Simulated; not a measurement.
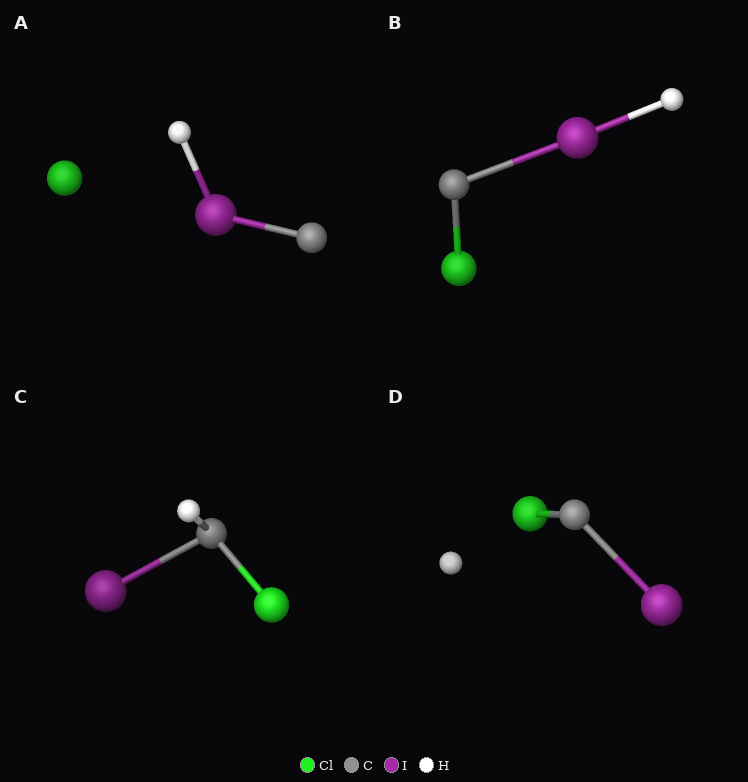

4 stationary structures of one formula. State: charge −1, singlet. Geometries: PBE0-D4/def2-TZVPD. Electronic energies: RHF-CCSD(T) (frozen core)/def2-TZVPPD, without zero-point energy. No frequency run is at hand to confirm each as a minimum.

Which is lowest in energy, and by how much?

Answer. C is lowest (C1); B lies 3.512 eV above it (Cs), D lies 3.650 eV above it (C1), A lies 4.275 eV above it.

Time and hardware: 4 timed runs behind this (CCSD(T)/def2-TZVPPD; inputs of 4 atoms) took 58 to 67 s of wall time each, on 2 threads of Arm Neoverse V2. The hosts were shared, so the times are rough. The program was a development build.
